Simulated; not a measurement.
# Nudged elastic band, with input and output: GeH3F

The run: nudged elastic band of GeH3F. Method and program: RKS B3LYP-D4/def2-SVP.

It belongs to a series of runs on one base structure; here: band between the two ends. Figures and captions count atoms from 1; the log counts them from 0 in places.

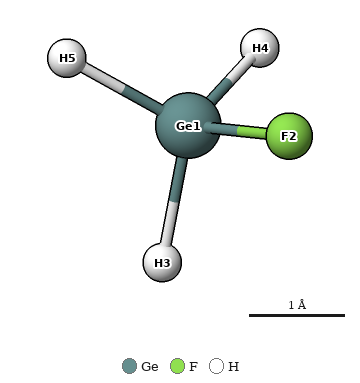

The structure as given in the input (ball-and-stick view, seen at a tilt; atoms are numbered from 1 in the order of the input). Sticks mark near contacts. Bond lengths as drawn: F–Ge 1.75 Å and Ge–H 1.54 Å.

## Input file
```yaml
crystal:
  periodic: [false, false, false]
  atoms:
    - { symbol: Ge, position_ang: [0.259641, 0.0, 0.1007] }
    - { symbol: F, position_ang: [0.33141, 0.0, 1.850435] }
    - { symbol: H, position_ang: [1.714855, 0.0, -0.400562] }
    - { symbol: H, position_ang: [-0.494953, 1.276896, -0.309737] }
    - { symbol: H, position_ang: [-0.494953, -1.276896, -0.309737] }
basis:
  gaussian: { orbitals: def2-SVP }
hamiltonian:
  xc: b3lyp
  dispersion: d4
neb:
  order_check: false
  images: 7
  f_tol: 0.05
  max_iterations: 60
  final_atoms:
    - { symbol: Ge, position_ang: [-0.02064532, 0.0, -0.79989486] }
    - { symbol: F, position_ang: [1.18980387, 0.0, 1.23267935] }
    - { symbol: H, position_ang: [2.06431639, 0.0, 0.91067074] }
    - { symbol: H, position_ang: [-0.95873747, 1.148257, -0.20617811] }
    - { symbol: H, position_ang: [-0.95873747, -1.148257, -0.20617811] }
  initial_path:
    images:
      - { positions_ang: [[0.259641, 0.0, 0.1007], [0.33141, 0.0, 1.850435], [1.714855, 0.0, -0.400562], [-0.494953, 1.276896, -0.309737], [-0.494953, -1.276896, -0.309737]] }
      - { positions_ang: [[0.19486972, 0.0, 0.07532914], [0.51702325, 0.0, 1.77348143], [1.7104881, 0.0, -0.19352821], [-0.55319054, 1.273872, -0.36209168], [-0.55319054, -1.273872, -0.36209168]] }
      - { positions_ang: [[0.13009845, 0.0, 0.04995829], [0.70263651, 0.0, 1.69652785], [1.7061212, 0.0, 0.01350559], [-0.61142808, 1.270848, -0.41444636], [-0.61142808, -1.270848, -0.41444636]] }
      - { positions_ang: [[0.06532717, 0.0, 0.02458743], [0.88824976, 0.0, 1.61957428], [1.7017543, 0.0, 0.22053938], [-0.66966562, 1.267824, -0.46680104], [-0.66966562, -1.267824, -0.46680104]] }
      - { positions_ang: [[0.0005559, 0.0, -0.00078342], [1.07386302, 0.0, 1.5426207], [1.6973874, 0.0, 0.42757317], [-0.72790315, 1.2648, -0.51915573], [-0.72790315, -1.2648, -0.51915573]] }
      - { positions_ang: [[-0.00474441, 0.0, -0.20056128], [1.10284823, 0.0, 1.46513536], [1.78911964, 0.0, 0.54834756], [-0.78561173, 1.23566425, -0.44091132], [-0.78561173, -1.23566425, -0.44091132]] }
      - { positions_ang: [[-0.01004471, 0.0, -0.40033914], [1.13183344, 0.0, 1.38765003], [1.88085189, 0.0, 0.66912195], [-0.84332031, 1.2065285, -0.36266692], [-0.84332031, -1.2065285, -0.36266692]] }
      - { positions_ang: [[-0.01534502, 0.0, -0.600117], [1.16081866, 0.0, 1.31016469], [1.97258414, 0.0, 0.78989634], [-0.90102889, 1.17739275, -0.28442252], [-0.90102889, -1.17739275, -0.28442252]] }
      - { positions_ang: [[-0.02064532, 0.0, -0.79989486], [1.18980387, 0.0, 1.23267935], [2.06431639, 0.0, 0.91067074], [-0.95873747, 1.148257, -0.20617811], [-0.95873747, -1.148257, -0.20617811]] }
```

Machine: 1 thread of AMD EPYC (Zen 3), 144 GiB of memory available, shared host.

Run as:
```bash
dft run input.yaml --threads 1 --pin off --max-ram 2048MiB --backend cpu --events-out ev --progress --plain --runs-dir out
```

## What the program printed
```
Engine: dft, x86_64-unknown-linux-gnu
Functional definition: B3LYP
  parameter a0 = 0.2
  parameter ax = 0.72
  parameter ac = 0.81
  exchange = (1 - a0 - ax)*slater_x + ax*b88_x + a0*exact_x
  correlation = (1 - ac)*vwn_rpa_c + ac*lyp_c
648 factors; integrals over basis functions are off by at most 3.3e-4 eV
mean field evaluation 1: about -59274.7145 eV, gradient 3.6e1 eV
mean field evaluation 2: about -59270.2662 eV, gradient 6.5e1 eV
mean field evaluation 4: about -59276.5298 eV, gradient 1.8e0 eV
mean field evaluation 8: about -59276.5354 eV, gradient 1.9e-2 eV
mean field -59276.53542469 eV, -2178.3724977785 hartree, gradient 1.3e-5 eV, S^2 0.000000; 0 other end points of the search recorded, 0 dependent functions left out
the calculation of the forces begins
reference -59276.53562139 eV, -2178.3725050072 hartree; 22, 22 occupied and 39, 39 virtual orbitals, 648 factors
650 factors; integrals over basis functions are off by at most 1.5e-3 eV
mean field evaluation 16: about -59273.2526 eV, gradient 2.8e1 eV
mean field -59274.63598417 eV, -2178.3026946269 hartree, gradient 3.6e-5 eV, S^2 0.000000; 0 other end points of the search recorded, 0 dependent functions left out
[... from here on the field's lines of each further geometry are left out, up to the last ...]
NEB iter   1: max|band force component| = 3.823e0 eV/Å  barrier→ = 3.7244 eV  barrier← = 1.8302 eV  Δτ_max = 0.1984 Å  (224 SCF iters)
NEB iter   2: max|band force component| = 1.765e0 eV/Å  barrier→ = 2.7103 eV  barrier← = 0.8161 eV  Δτ_max = 0.1275 Å  (195 SCF iters)
NEB iter   3: max|band force component| = 7.442e-1 eV/Å  barrier→ = 2.5908 eV  barrier← = 0.6966 eV  Δτ_max = 0.0440 Å  (181 SCF iters)
NEB iter   4: max|band force component| = 1.015e0 eV/Å  barrier→ = 2.5532 eV  barrier← = 0.6590 eV  CI = image 5  Δτ_max = 0.1090 Å  (172 SCF iters)
NEB iter   5: max|band force component| = 5.687e-1 eV/Å  barrier→ = 2.6509 eV  barrier← = 0.7567 eV  CI = image 5  Δτ_max = 0.0374 Å  (184 SCF iters)
NEB iter   6: max|band force component| = 6.826e-2 eV/Å  barrier→ = 2.6447 eV  barrier← = 0.7506 eV  CI = image 5  Δτ_max = 0.0057 Å  (173 SCF iters)
the calculation of the forces begins
reference -59274.58572167 eV, -2178.3008475142 hartree; 22, 22 occupied and 39, 39 virtual orbitals, 650 factors
649 factors; integrals over basis functions are off by at most 1.2e-3 eV
mean field evaluation 512: about -59273.8938 eV, gradient 1.6e-2 eV
mean field -59273.89378484 eV, -2178.2754193045 hartree, gradient 2.2e-5 eV, S^2 0.000000; 1 other end points of the search recorded, 0 dependent functions left out
the calculation of the forces begins
reference -59273.89398211 eV, -2178.2754265543 hartree; 22, 22 occupied and 39, 39 virtual orbitals, 649 factors
NEB iter   7: max|band force component| = 1.133e-2 eV/Å  barrier→ = 2.6444 eV  barrier← = 0.7503 eV  CI = image 5  Δτ_max = 0.0000 Å  (329 SCF iters)
```

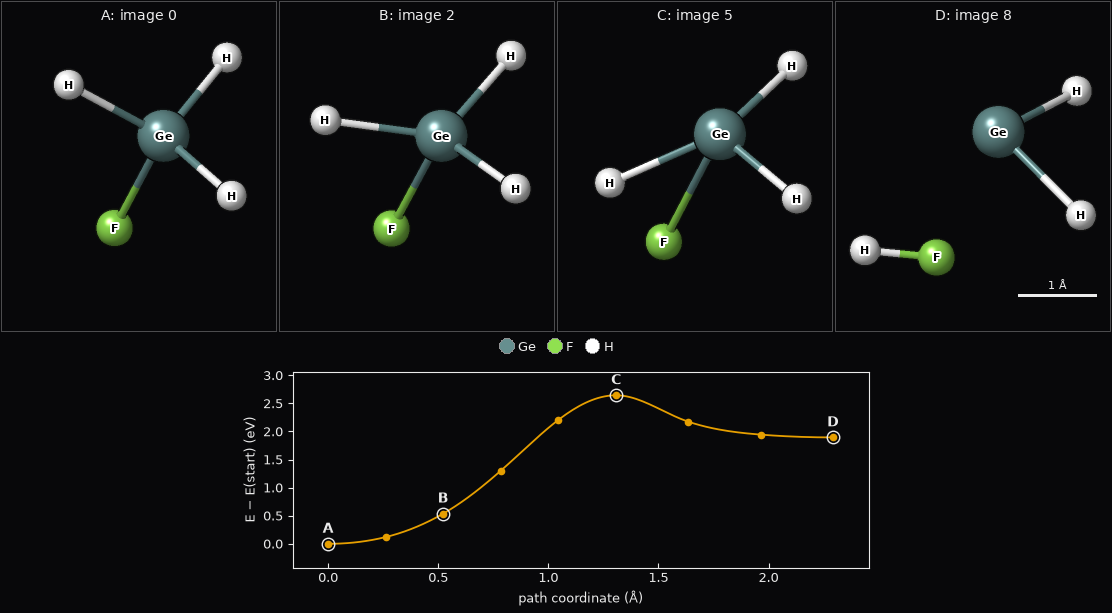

Images of the last band (counted from 0; ball-and-stick, seen at a tilt) above the energy along the path; the line is a cubic interpolation that uses the forces. The highest image is number 5, 2.644 eV above the start and 0.750 eV above the end (the climbing image); the end lies 1.894 eV above the start. The path is 2.29 Å long. The band converged in 7 iterations.

```
Total energy: -59273.97057267 eV, -2178.2782412052 hartree
Atom 0 at     0.198831     0.000000    -0.354615 Å, force    -0.006959    -0.000000    -0.007598 eV/Å
Atom 1 at     0.994051    -0.000000     1.524237 Å, force     0.007279    -0.000000     0.009280 eV/Å
Atom 2 at     1.644735     0.000000     0.428449 Å, force    -0.007600     0.000000    -0.000462 eV/Å
Atom 3 at    -0.760808     1.227752    -0.333486 Å, force     0.003640    -0.003553    -0.000610 eV/Å
Atom 4 at    -0.760808    -1.227752    -0.333486 Å, force     0.003640     0.003553    -0.000610 eV/Å
Dipole moment:    -0.054548     0.000000    -0.349323 e Å
this run last wrote the band of iteration 7 to [file]
```

## The last band as extended XYZ (Å, eV, eV/Å)
```
5
Properties=species:S:1:pos:R:3:forces:R:3 image=0 energy=-59276.61482
Ge    0.2596    0.0000    0.1007    0.0035   0.0000   0.0109
F     0.3314    0.0000    1.8504   -0.0004   0.0000  -0.0135
H     1.7149    0.0000   -0.4006   -0.0019   0.0000   0.0017
H    -0.4950    1.2769   -0.3097   -0.0006   0.0008   0.0004
H    -0.4950   -1.2769   -0.3097   -0.0006  -0.0008   0.0004
5
Properties=species:S:1:pos:R:3:forces:R:3 image=1 energy=-59276.49448
Ge    0.2505    0.0000    0.0680    0.0534   0.0000   0.2386
F     0.4666    0.0000    1.8045   -0.5007   0.0000   0.2800
H     1.7512    0.0000   -0.2393   -0.0327   0.0000  -0.6659
H    -0.5761    1.2388   -0.3511    0.2400   0.0381   0.0737
H    -0.5761   -1.2388   -0.3511    0.2400  -0.0381   0.0737
5
Properties=species:S:1:pos:R:3:forces:R:3 image=2 energy=-59276.07692
Ge    0.2368    0.0000    0.0044    0.0695   0.0000   0.8479
F     0.5957    0.0000    1.7307   -1.0901   0.0000   0.6533
H     1.7605    0.0000   -0.0576    0.2047   0.0000  -1.5636
H    -0.6385    1.2287   -0.3732    0.4079   0.0002   0.0312
H    -0.6385   -1.2287   -0.3732    0.4079  -0.0002   0.0312
5
Properties=species:S:1:pos:R:3:forces:R:3 image=3 energy=-59275.31206
Ge    0.2291    0.0000   -0.0932    0.0579   0.0000   1.6929
F     0.7189    0.0000    1.6560   -1.6068   0.0000   0.7705
H     1.7371    0.0000    0.1248    0.6389   0.0000  -2.2955
H    -0.6846    1.2286   -0.3783    0.4550  -0.0045  -0.0840
H    -0.6846   -1.2286   -0.3783    0.4550   0.0045  -0.0840
5
Properties=species:S:1:pos:R:3:forces:R:3 image=4 energy=-59274.40681
Ge    0.2234    0.0000   -0.2204    0.1160   0.0000   1.5548
F     0.8425    0.0000    1.5970   -1.3482   0.0000   0.6310
H     1.6897    0.0000    0.2939    0.5959   0.0000  -1.9470
H    -0.7198    1.2290   -0.3697    0.3182   0.0137  -0.1194
H    -0.7198   -1.2290   -0.3697    0.3182  -0.0137  -0.1194
5
Properties=species:S:1:pos:R:3:forces:R:3 image=5 energy=-59273.97037
Ge    0.1988    0.0000   -0.3546   -0.0070   0.0000  -0.0076
F     0.9941    0.0000    1.5242    0.0073   0.0000   0.0093
H     1.6447    0.0000    0.4284   -0.0076   0.0000  -0.0005
H    -0.7608    1.2278   -0.3335    0.0036  -0.0036  -0.0006
H    -0.7608   -1.2278   -0.3335    0.0036   0.0036  -0.0006
5
Properties=species:S:1:pos:R:3:forces:R:3 image=6 energy=-59274.44151
Ge    0.1448    0.0000   -0.5443   -0.1709   0.0000  -0.8381
F     1.1413    0.0000    1.4377    0.4805   0.0000  -0.2792
H     1.6800    0.0000    0.6042    0.1258   0.0000   0.9362
H    -0.8251    1.2118   -0.2832   -0.2177  -0.0712   0.0906
H    -0.8251   -1.2118   -0.2832   -0.2177   0.0712   0.0906
5
Properties=species:S:1:pos:R:3:forces:R:3 image=7 energy=-59274.67089
Ge    0.0707    0.0000   -0.6944   -0.0537   0.0000  -0.1471
F     1.1806    0.0000    1.3703    0.0091   0.0000  -0.0453
H     1.8787    0.0000    0.7418    0.1840   0.0000   0.1646
H    -0.9070    1.1705   -0.2433   -0.0697  -0.0394   0.0139
H    -0.9070   -1.1705   -0.2433   -0.0697   0.0394   0.0139
5
Properties=species:S:1:pos:R:3:forces:R:3 image=8 energy=-59274.72066
Ge   -0.0206    0.0000   -0.7999    0.0105   0.0000  -0.0074
F     1.1898    0.0000    1.2327   -0.0140   0.0000   0.0032
H     2.0643    0.0000    0.9107    0.0121   0.0000  -0.0042
H    -0.9587    1.1483   -0.2062   -0.0043   0.0071   0.0042
H    -0.9587   -1.1483   -0.2062   -0.0043  -0.0071   0.0042
```

## Results in brief

```tsv
quantity	value
outcome	converged
highest image above the start	2.644 eV
highest image above the end	0.750 eV
wall time	89 s
peak memory	0.13 GiB
```

## Remarks

Whether the highest image is a saddle point, and of what order, was not checked.
